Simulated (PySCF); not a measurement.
**C$_{4}$H$_{8}$F$_{2}$O$_{2}$Si: density, localisation and related maps**

Input

```
{"job": {"kind": "nmr", "xc": "PBE0", "basis": "pcSseg-1"}, "charge": 0, "multiplicity": 1}
F     -1.691542    -0.790591    -1.572474
C     -1.291869    -1.493723    -0.459417
C     -0.412582    -0.622333     0.405130
O     -1.161381     0.449612     0.945050
Si    -0.961494     1.820762    -0.001250
O      0.398668     1.282962    -0.822744
C      0.773198    -0.002353    -0.382039
C      2.008429     0.126039     0.489939
F      2.430005    -1.123815     0.869631
H     -2.188093    -1.796441     0.106162
H     -0.742798    -2.393772    -0.785163
H     -0.021368    -1.242888     1.229637
H     -2.084293     2.108060    -0.928501
H     -0.685535     2.996001     0.867103
H      1.020506    -0.630705    -1.254522
H      2.811591     0.631967    -0.069067
H      1.774908     0.715479     1.394070
```

Run with:

```sh
OMP_NUM_THREADS=1 python probes_run.py task.json out
```

Geometry: PBE0-D3(BJ)/def2-SVP.

Level of theory: PySCF 2.14.0, PBE0/pcSseg-1, SCF density, gas phase, non-relativistic.

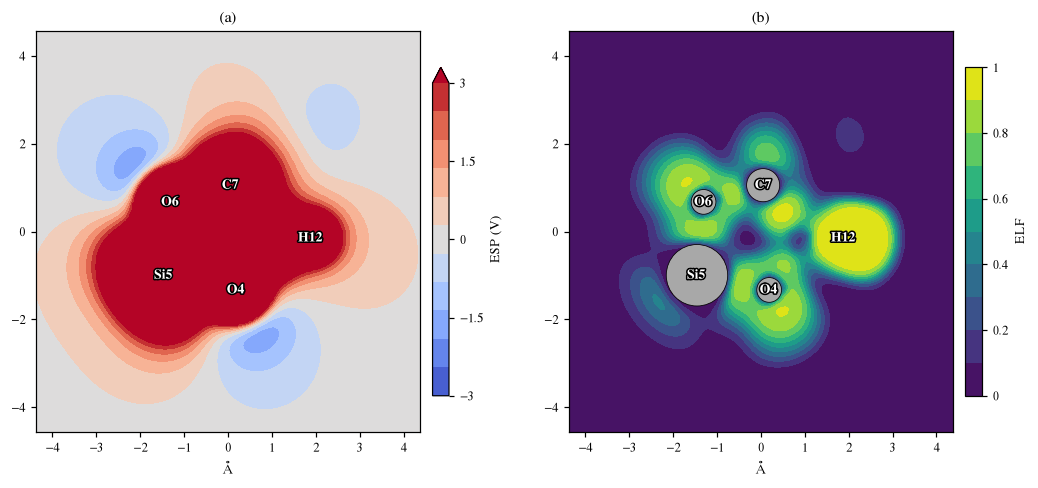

Figure 1. (a) molecular electrostatic potential; (b) ELF on the plane of atoms Si5, O6 and C7. Grey discs cover the atomic cores in the ELF map.

> What do the fields say about this system?

- The plane passes through O, Si, C and H nuclei.
- C–O (1.41 Å): the ELF peaks at about 0.90 between the atoms; a shared but strongly polarised pair.
- Si–O (1.68 Å): the ELF peaks at about 0.85 between the atoms; a shared but strongly polarised pair.
- The ELF also peaks beside O4 and O6, away from the bonds: lone-pair regions.
- In this plane, outside the dense part of the molecule, the potential is most negative (−1.7 V) near O6.

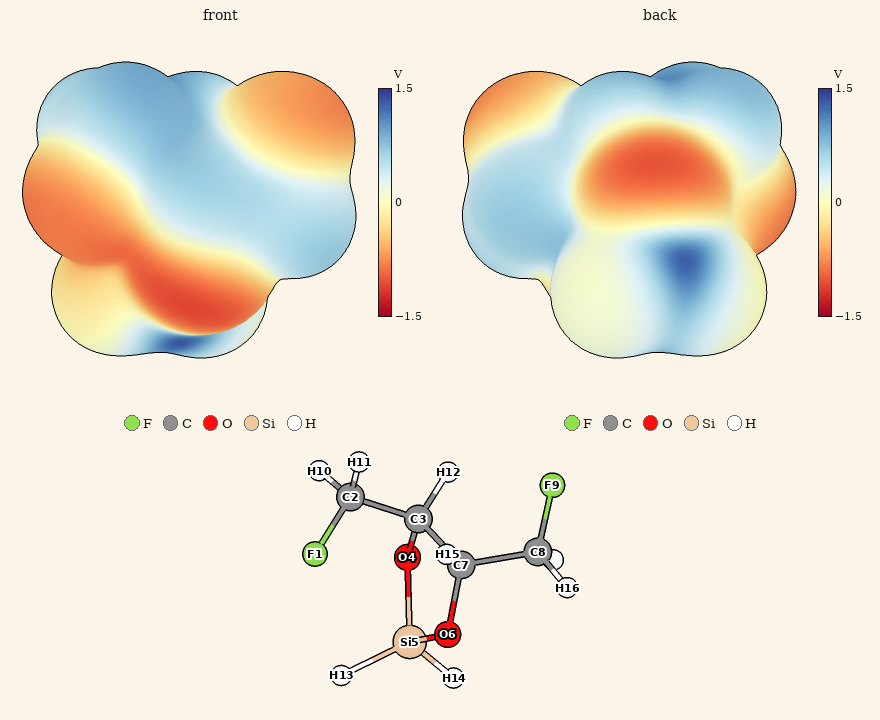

Figure 2. The molecular electrostatic potential painted on the density surface at 0.001 e/bohr³, seen from the front and from behind; the colour scale runs from red (negative) to blue (positive). The bare structure is drawn below in the same view.

> Where is the surface potential most negative and most positive?

The most negative region (about −1.1 V) lies over O4 and O6, the most positive (about +1.2 V) over Si5.

> What dipole moment does the calculation give?

Its dipole moment is 0.64 D.

The PBE0/pcSseg-1 NMR shielding run behind this (17 atoms in its input) took 37 s of wall time on one thread of Arm Neoverse V2, with a peak memory of 1 GiB. The host was shared, so the time is rough.
